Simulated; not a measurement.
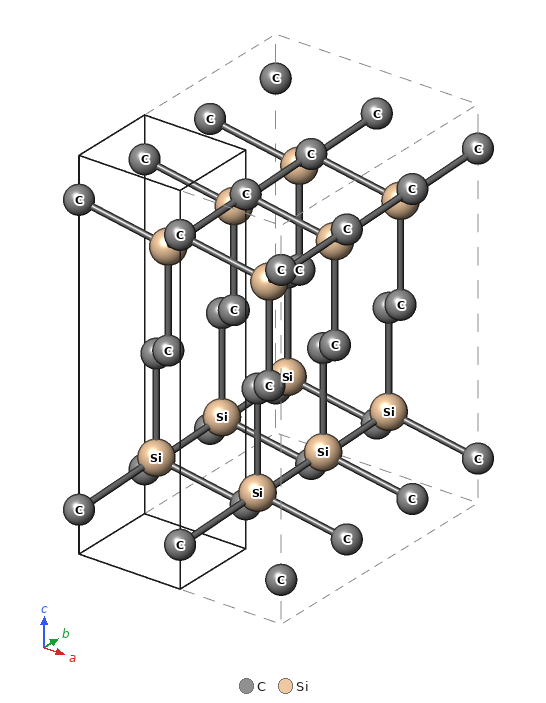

An orthographic ball-and-stick view of the structure, slightly off an axis. A block of 2×3×1 cells is shown, with one conventional unit cell in solid outline.

SiC2, space group P-3m1 (No. 164), a = 2.94 Å, b = 2.94 Å, c = 7.23 Å, α = 90.00°, β = 90.00°, γ = 120.00°.

Electronic-structure method: difference of finished runs, DFT, PBE0, plane waves, PAW. Parameters: plane waves up to 420 eV.

### Metal or not?

An insulator at this level, with a gap of 3.27 eV.

Its origin is a structure type filled with these elements by a generator (whether the compound takes this form wasn't checked). Earlier steps of the study may have refined or changed the cell and positions. It was run through an electronic-structure code as a DFT input.
